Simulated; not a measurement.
# C$_{3}$H$_{9}$BOSi (SMILES C/C=C/BO[SiH3]): what the fields show

Input

```
crystal:
  periodic: [false, false, false]
  atoms:
    - symbol: C
      position_ang: [-2.700113, 0.034308, -1.879948]
    - symbol: C
      position_ang: [-1.728810, -0.397763, -0.835805]
    - symbol: C
      position_ang: [-0.415482, -0.081679, -0.777483]
    - symbol: B
      position_ang: [0.469807, -0.610135, 0.378297]
    - symbol: O
      position_ang: [1.799077, -0.331313, 0.502740]
    - symbol: Si
      position_ang: [3.005616, 0.517786, -0.278960]
    - symbol: H
      position_ang: [-3.539989, 0.588842, -1.425396]
    - symbol: H
      position_ang: [-2.231180, 0.670969, -2.644855]
    - symbol: H
      position_ang: [-3.153533, -0.840281, -2.378921]
    - symbol: H
      position_ang: [-2.136338, -1.038078, -0.038215]
    - symbol: H
      position_ang: [-0.014514, 0.559101, -1.578026]
    - symbol: H
      position_ang: [-0.019975, -1.315585, 1.239602]
    - symbol: H
      position_ang: [2.515910, 1.147300, -1.542176]
    - symbol: H
      position_ang: [4.108461, -0.430813, -0.594836]
    - symbol: H
      position_ang: [3.501379, 1.577465, 0.641924]
basis:
  gaussian: {orbitals: def2-SVPD}
magnetization: {spin_polarized: false, initial_magnetization: 0}
hamiltonian: {xc: {name: PBE0}}
output: {forces: true, orbitals: {seedname: orbitals}}
```

Run with:

```sh
dft run input.yaml --threads 4 --pin off --max-ram 7830MiB --events-out events.jsonl --progress --plain --runs-dir runs
```

Geometry: r2SCAN-D4/def2-SVP.

Level of theory: isolated molecule in a Gaussian basis; Kohn-Sham density functional theory, functional PBE0.

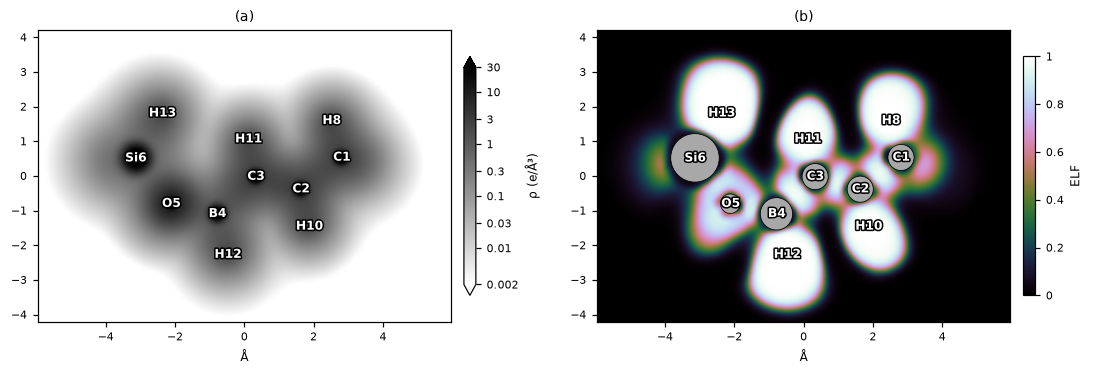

Figure 1. (a) electron density; (b) ELF on the plane of atoms C3, C2 and H10. Grey discs cover the atomic cores in the ELF map.

Question: Read the bonding off the picture.

Answer:
- Atoms in the plane: C, B, O, Si and H.
- C–C (1.35 Å): ρ is about 2.2 e/Å³ halfway; the ELF peaks at about 0.95 between the atoms (localised, covalent bonding).
- B–O (1.36 Å): ρ is about 2 e/Å³ halfway; the ELF peaks at about 0.90 between the atoms (a polar covalent bond).
- C–B (1.55 Å): ρ at the midpoint is about 1.5 e/Å³; the ELF peaks at about 1 between the atoms: localised, covalent bonding.
- Si–O (1.67 Å): ρ is about 1 e/Å³ halfway; the ELF peaks at about 0.90 between the atoms: a shared but strongly polarised pair.
- C–H (1.10 Å): ρ is about 1.9 e/Å³ halfway; the ELF climbs to about 1 towards the hydrogen, as it does in any bond to H; a covalent bond by its length.
- The ELF also peaks beside O5, away from the bonds: lone-pair regions.

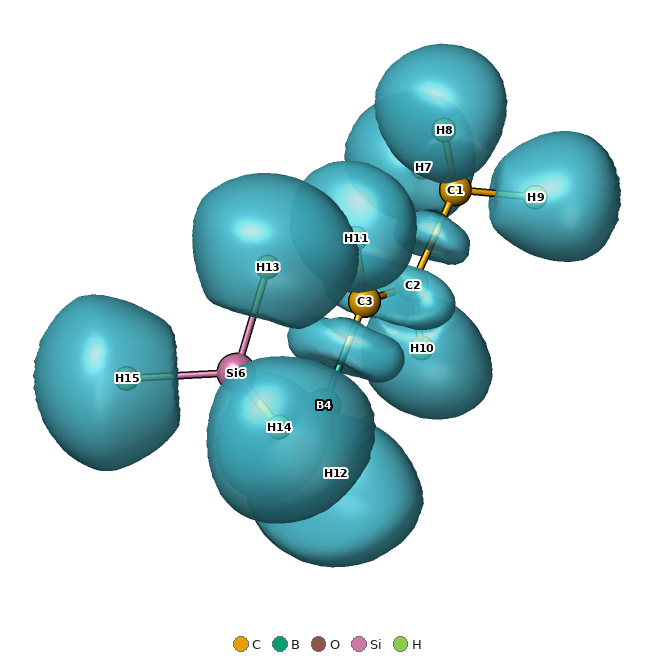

Figure 2. Isosurface of the electron localisation function at 0.8 (cyan), seen at an oblique angle. Core shells and regions of very low density are left out.

Question: What do the ELF domains correspond to?

Answer: At this value the surface marks out one region between bonded B–C atoms (shared pairs), two regions between bonded C–C atoms (shared pairs), nine regions around hydrogen nuclei and one region on O in which the atom's valence shell and bonds are merged.

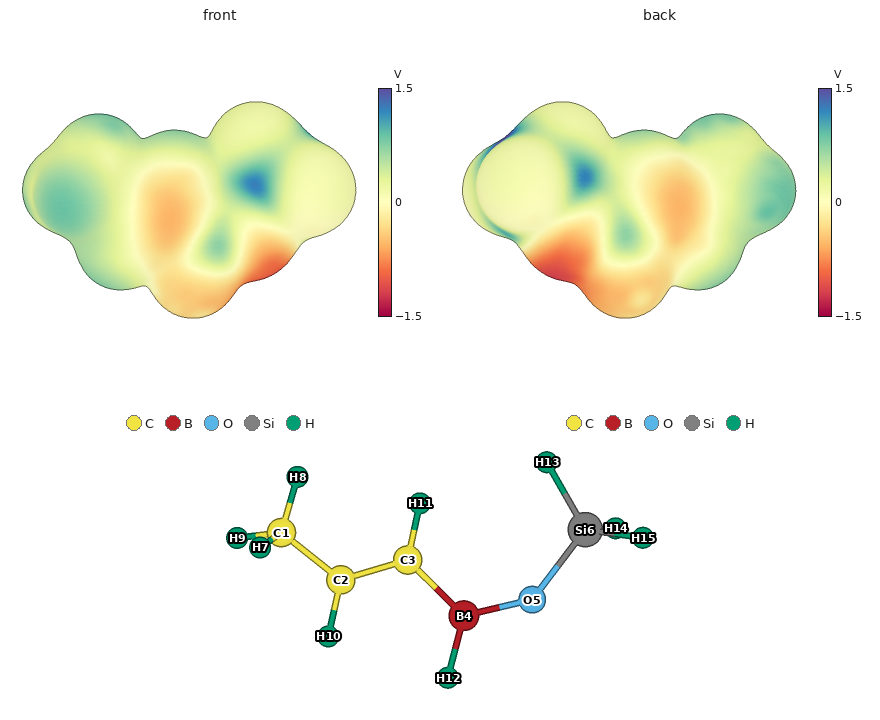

Figure 3. The molecular electrostatic potential painted on the density surface at 0.002 e/bohr³, seen from the front and from behind; red is negative and blue positive. The bare structure is drawn below in the same view.

Question: Where is the surface potential most negative and most positive?

Answer: The most negative region (about −1.1 V) lies over O5, the most positive (about +1.4 V) over Si6. O5 is a likely acceptor of a hydrogen bond.

Question: How polar is the molecule by this calculation?

Answer: Its dipole moment is 1.82 D.

Cost: the run behind this (15 atoms in its input) took 3.9 s of wall time on 4 threads of Arm Neoverse V2. The host was shared, so the time is rough. The program was a development build.
